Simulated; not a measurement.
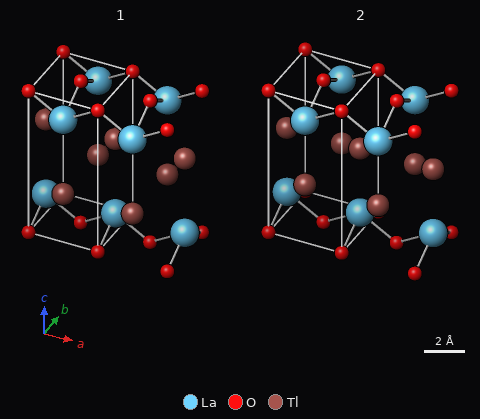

Two geometries of solid LaTlO (a generated structure, set up in P4/nmm), drawn at one scale. One is the start of a relaxation, the other its converged end. Style: ball-and-stick. Shown: the cell of the calculation, repeated 2 × 1 × 1 with one cell outlined, from a free direction.

All numbers below come from DFT, PAW plane waves, r2SCAN. Settings: plane-wave cutoff 500 eV; k-point mesh 9 × 9 × 4; occupations fermi dirac; smearing width 0.1 eV; no spin polarisation; cell and atoms relaxed; force threshold 0.03 eV/Å; at most 40 steps.

Q: Which geometry has the lower energy?

A: Structure 2 is the relaxed one. The start is a swapped structure. Over 6 accepted moves (7 points after the start) the energy falls by 345 meV per atom. The largest force component goes from 2.3 to 0.01 eV/Å. Pressure: 16.44 GPa at the start and −0.03 GPa at the end. The SCF was repeated once at an unchanged geometry on a basis and grid sized afresh for the cell, which shifted the energy by 0.5 meV per atom at most. The largest moves relative to the cell, 0.59 Å, are those of Tl atoms. Largest moves by element: Tl 0.59 Å, La 0.04 Å. O stays in place. The volume changes by +11.4 %, with a = b 3.887 → 4.097 Å (+5.4 %), c 8.559 → 8.582 Å (+0.3 %). Among the contacts that change: La–Tl 3.261 → 3.705 Å, La–La 3.591 → 3.763 Å, La–O 2.261 → 2.375 Å. The space group stays P4/nmm (No. 129).

The run behind this (6 atoms in its input) took 2.6 min (wall time) on 2 threads of Arm Neoverse V2. The command was `dft run input.yaml --threads 2 --pin off --max-ram 3584MiB --backend cpu --events-out ev --progress --plain --runs-dir out`. The host was shared with other jobs. The program was a development build.
